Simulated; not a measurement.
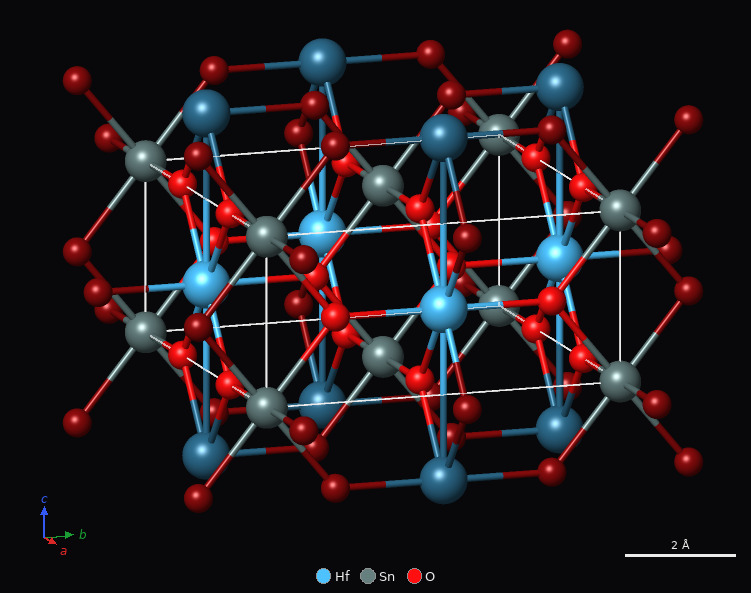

View slightly off an axis, drawn as a ball-and-stick model. Atoms at the boundary of the conventional unit cell (the box) are drawn once for each face, edge or corner they touch. Outside the box, the atoms bonded to those within are drawn, in fainter colours.

HfSnO₄, space group Cmmm (No. 65), a = 6.779 Å, b = 6.830 Å, c = 3.201 Å, α = 90.00°, β = 90.00°, γ = 90.00°. The structure comes from a structure type filled with these elements by a generator (whether the compound takes this form wasn't checked). Earlier steps of the study may have refined or changed the cell and positions. It went into a calculation with the program.

This one geometry was computed with an electronic-structure code (DFT, plane waves, PAW) at five levels of theory: r2SCAN, HSE06, PBE with spin-orbit coupling, PBE0 and PBE. It was relaxed beforehand with r2SCAN.

Q: Which level gives the highest pressure at this volume, and what does that say about its equilibrium volume?

A: Highest: PBE with spin-orbit coupling (6.2 GPa) and PBE (6.3 GPa), which points to the largest equilibrium volume. Lowest, with the smallest volume: HSE06 (-0.5 GPa) and PBE0 (-0.6 GPa). Levels within 0.5 GPa of each other can't be told apart.

Q: How does the band gap change with the level of theory?

A: PBE: a gap of 2.42 eV, direct; PBE with spin-orbit coupling: a gap of 2.43 eV, direct; r2SCAN: a gap of 3.05 eV, direct; HSE06: a gap of 4.11 eV, direct; PBE0: a gap of 4.86 eV, direct.

Q: Collect the results in a table.

A:
| level | cutoff (eV) | k-mesh of the run's cell | gap (eV) | pressure (GPa) |
| --- | --- | --- | --- | --- |
| r2SCAN | 500 | 6×6×8 | 3.05 | 0.0 |
| HSE06 | 420 | 4×4×4 | 4.11 | -0.5 |
| PBE with spin-orbit coupling | 420 | 6×6×8 | 2.43 | 6.2 |
| PBE0 | 420 | 4×4×4 | 4.86 | -0.6 |
| PBE | 420 | 6×6×8 | 2.42 | 6.3 |

Gaps are taken on the k-mesh, the band path or extra points of each run.

Cost: 5 timed runs behind this (inputs of 6 atoms) took 6.3 to 59 s of wall time each (median 16 s), on 2 threads of AMD EPYC 7R13 (Zen 3), plus one NVIDIA H100 GPU for 3 of the runs. Of these: PBE band structure, 6.3 s on 2 threads; r2SCAN single point, 10 s on 2 threads; PBE0 single point, 42 s on one NVIDIA H100 GPU, with 2 threads; HSE06 single point, 59 s on one NVIDIA H100 GPU, with 2 threads. Each time covers all that its run computed. The hosts were shared, and the program was a development build.
